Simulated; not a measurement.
# La_Al in AlN: formation energy and charge states

La on an Al site (La_Al) in AlN (F4̄3m), in a supercell of 54 atoms. The total energies were computed with r²SCAN. Formation energies are given with chemical potentials of the pure elements. For Al that is the Al-rich limit. Other conditions shift all charge states alike, by an amount that depends on the compounds of La too. The solid line is the lowest formation energy, dotted lines continue each charge state, and the slope is the charge.

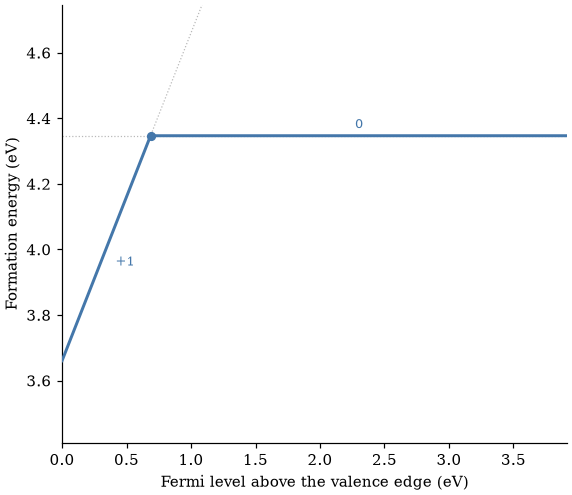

From the valence edge to the conduction edge the lowest charge state goes +1 → 0. The transition level is ε(+1/0) = 0.69 eV, counted from the valence edge.

Charge states from +1 to −1 were run. In charge state −1 carriers would sit in a band of the host, so it is left out. Charged states carry corrections for the periodic images and the potential's zero, of up to 0.82 eV. The gap is 3.92 eV in r²SCAN, as a rule still less than the measured one. La is taken from the pure element. If one of its compounds is more stable under these conditions, the defect costs more, by the same amount in every charge state. Whether AlN takes this structure at room conditions isn't tested here.

Wall times in the study that this comes from, which may hold more runs than are used here, all on 4 threads of Intel Xeon Platinum 8559C (Emerald Rapids), shared host:

| run | level | formula | atoms | charge | k-mesh | cutoff | runs | wall time |
| --- | --- | --- | --- | --- | --- | --- | --- | --- |
| relaxation of atoms | r2SCAN, spin-polarised | LaAl26N27 | 54 | -1 | 1×1×1 | 500 eV | 1 | 2.7 min |
| relaxation of atoms | r2SCAN | LaAl26N27 | 54 | 0 | 1×1×1 | 500 eV | 1 | 26 s |
| relaxation of atoms | r2SCAN, spin-polarised | LaAl26N27 | 54 | +1 | 1×1×1 | 500 eV | 1 | 2.6 min |
| relaxation of atoms and bands | r2SCAN | AlN | 2 | 0 | 3×3×3 | 500 eV | 1 | 1.3 s |
| SCF and fields at the nuclei, from a saved state | r2SCAN, spin-polarised | LaAl26N27 | 54 | -1 | 2×2×2 | 500 eV | 1 | 61 s |
| SCF, from a saved state | r2SCAN | LaAl26N27 | 54 | 0 | 2×2×2 | 500 eV | 3 | 17 to 19 s each |
| SCF and fields at the nuclei, from a saved state | r2SCAN, spin-polarised | LaAl26N27 | 54 | +1 | 2×2×2 | 500 eV | 1 | 53 s |
| SCF and bands | r2SCAN | AlN | 2 | 0 | 6×6×6 | 500 eV | 1 | 0.94 s |
| place-levels (post-processing) | r2SCAN | LaAl26N27 | 54 | 0 | – | – | 1 | 0.26 s |

Each time is that of one step. Some steps read the files of earlier runs, which need not all be listed here.
